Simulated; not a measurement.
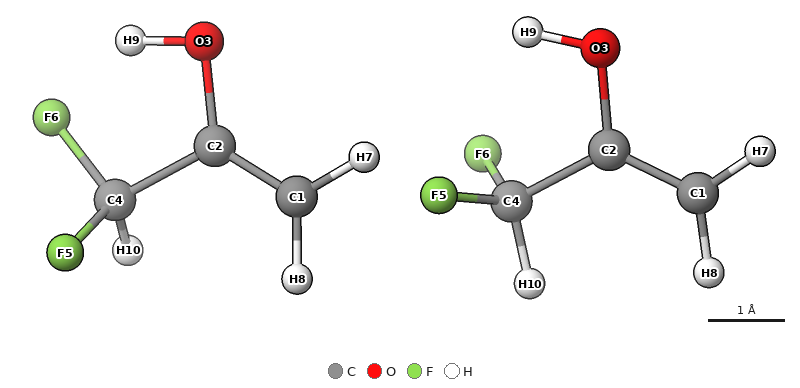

Two geometries of C$_{3}$H$_{4}$F$_{2}$O, drawn at one scale. One is the start of a relaxation, the other its converged end. The picture is a ball-and-stick view, seen from a free direction.

These are results of UKS r2SCANh-D4/STO-3G, not measurements. Settings: collinear spin; force threshold 0.02 eV/Å; at most 50 steps.

Question: Which one is relaxed?

Answer: The left one is the relaxed one. The run was meant to prepare an end point of a later path (hydrogen shift) calculation, from a guessed geometry; whether the relaxed structure still is that end point isn't judged here. Over 21 geometry steps the energy falls by 0.855 eV. Largest force component: 6.4 eV/Å at the start, 0.016 eV/Å at the end. F6 moves most after the best rigid fit: 0.99 Å. Largest moves by element: F 0.99 Å, H 0.76 Å, O 0.42 Å, C 0.16 Å. Some distances before and after: C4–F5 1.288 → 1.387 Å, C4–F6 1.372 → 1.433 Å, O3–H9 0.993 → 1.046 Å, C1–H7 1.053 → 1.089 Å. Among the angles between lasting bonds that change: C1–C2–O3 116.7° → 126.4°, C2–O3–H9 104.5° → 97.3°, O3–C2–C4 115.7° → 110.4°. Among other motions, groups turn about C2–C4 by about 55°.

Limits of the set-up: STO-3G is a minimal basis, so the numbers are rough.

The r2SCANh-D4/STO-3G relaxation behind this (10 atoms in its input) took 2.1 min on one thread (processor not recorded). The command was `dft run input.yaml --threads 1 --pin off --max-ram 2048MiB --backend cpu --events-out ev --progress --plain --runs-dir out`. The program was a development build.
